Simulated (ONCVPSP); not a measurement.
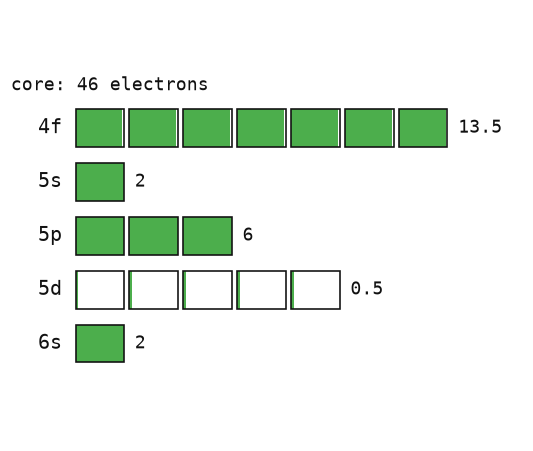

The valence shells of the reference configuration: a box for each of the 2l + 1 orbitals, shaded by the share of the shell that is filled, with the electron count at the right.

# Run report: Yb, pseudopotential generation

System: ytterbium (Yb, Z = 70), core [Kr] 4d10, reference valence 4f13.5 5s2 5p6 5d0.5 6s2, valence charge 24.
Method: ONCV potential, PW91, fully relativistic, made with ONCVPSP 4.0.1.

### Input
```
# ATOM AND REFERENCE CONFIGURATION
# atsym  z   nc   nv     iexc    psfile
  Yb 70.00    9    5  -109134      upf
#
#   n    l    f
    1    0    2.00
    2    0    2.00
    2    1    6.00
    3    0    2.00
    3    1    6.00
    3    2   10.00
    4    0    2.00
    4    1    6.00
    4    2   10.00
    4    3   13.50
    5    0    2.00
    5    1    6.00
    5    2    0.50
    6    0    2.00
#
# PSEUDOPOTENTIAL AND OPTIMIZATION
# lmax
    3
#
#   l,   rc,      ep,       ncon, nbas, qcut
    0    1.55    0.00    4    7    9.80
    1    1.70    0.00    3    8    7.90
    2    2.90    0.00    5   10    5.70
    3    0.85    0.00    4    8   20.90
#
# LOCAL POTENTIAL
# lloc, lpopt,  rc(5),   dvloc0
    4    2    0.80    0.00
#
# VANDERBILT-KLEINMAN-BYLANDER PROJECTORs
# l, nproj, debl
    0    2    3.30
    1    1    3.00
    2    2    3.90
    3    1    2.70
#
# MODEL CORE CHARGE
# icmod, fcfact, rcfact
    1    0.60    0.00
#
# LOG DERIVATIVE ANALYSIS
# epsh1, epsh2, depsh
   -4.00    5.00    0.02
#
# OUTPUT GRID
# rlmax, drl
    6.00    0.01
#
# TEST CONFIGURATIONS
# ncnf
    4
# nvcnf
#   n    l    f
    5
    4    3   14.00
    5    0    2.00
    5    1    6.00
    5    2    0.00
    6    0    2.00
#
    5
    4    3   14.00
    5    0    2.00
    5    1    6.00
    5    2    0.00
    6    0    1.00
#
    5
    4    3   14.00
    5    0    2.00
    5    1    6.00
    5    2    0.00
    6    0    0.00
#
    6
    4    3   14.00
    5    0    2.00
    5    1    6.00
    5    2    0.00
    6    0    0.00
    6    1    2.00
#
```

Hardware: 1 CPU thread, shared host.

Run as:
```bash
oncvpspr.x < Yb.dat > Yb.out
```

### Log (extracts)
```
ONCVPSP  (Optimized Norm-Conservinng Vanderbilt PSeudopotential)
relativistic version 4.0.1

#   n    l    f        energy (Ha)
    1    0    2.00    -2.2482307D+03
    2    0    2.00    -3.8078435D+02
    2    1    6.00    -3.2469310D+02    -3.6318458D+02
    3    0    2.00    -8.5936798D+01
    3    1    6.00    -7.0007098D+01    -7.8176381D+01
    3    2   10.00    -5.5023824D+01    -5.6808340D+01
    4    0    2.00    -1.7016842D+01
    4    1    6.00    -1.2025238D+01    -1.3877383D+01
    4    2   10.00    -6.5268982D+00    -6.8644120D+00
    4    3   13.50    -2.1003794D-01    -2.5981194D-01
    5    0    2.00    -2.1003364D+00
    5    1    6.00    -1.0136993D+00    -1.2442839D+00
    5    2    0.50    -4.6117927D-02    -5.5345930D-02
    6    0    2.00    -1.6012581D-01

Reference configufation results
  iterations    40
  all-electron total energy (Ha)   -1.40773994D+04

Begin loop to  construct optimized pseudo wave functions
and semi-local pseudopoentials for all angular momenta

Calculating optimized projector #   1

 for l=   0

    Fraction of norm inside rc  0.824380
    Optimizing pswf for qcut=   9.81 a_B^-1,  ecut=  48.12 Ha
    Residual kinetic energy error=  1.15D-07 Ha
 ERROR pspot:  first pseudo wave function has node,          program will stop
 ERROR pspot: try changing psp parameters for this l
```

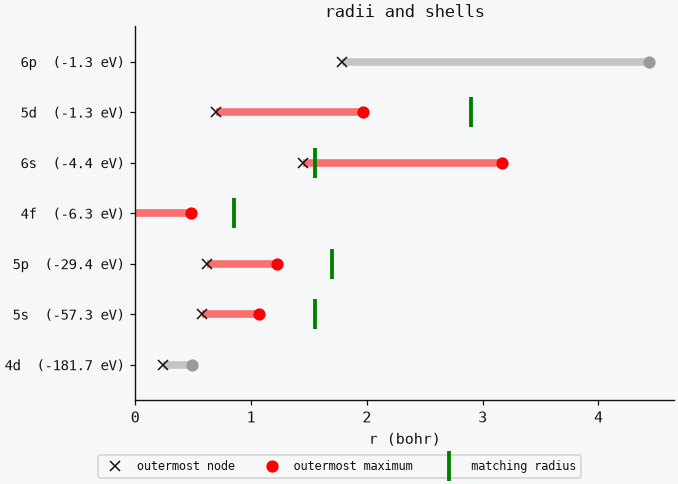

Outer shells of the all-electron reference atom: each bar runs from the outermost node (or the nucleus) to the outermost maximum of u(r); the tick is the radius chosen for the pseudo-wave. Shells without a tick have no pseudo-wave of their own. Levels, nodes and maxima are from ld1.x, scalar-relativistic.

- Radii against the shells: 5s: 1.55 bohr, outside the maximum; 5p: 1.70 bohr, outside the maximum; 4f: 0.85 bohr, outside the maximum; 6s: 1.55 bohr, between node and maximum; 5d: 2.90 bohr, outside the maximum.

### What the run reported

```tsv
quantity	value
outcome	ended with an error
```

### Diagnosis

The generator stopped with the message “ERROR pspot: first pseudo wave function has node, program will stop”. In words: the optimised pseudo-wave of the first projector has a node, so the radial equation cannot be inverted for a potential. It was at work on the s channel when it stopped.

Timing: the ONCVPSP run behind this lasted 0.34 s of wall time on one thread (processor not recorded).
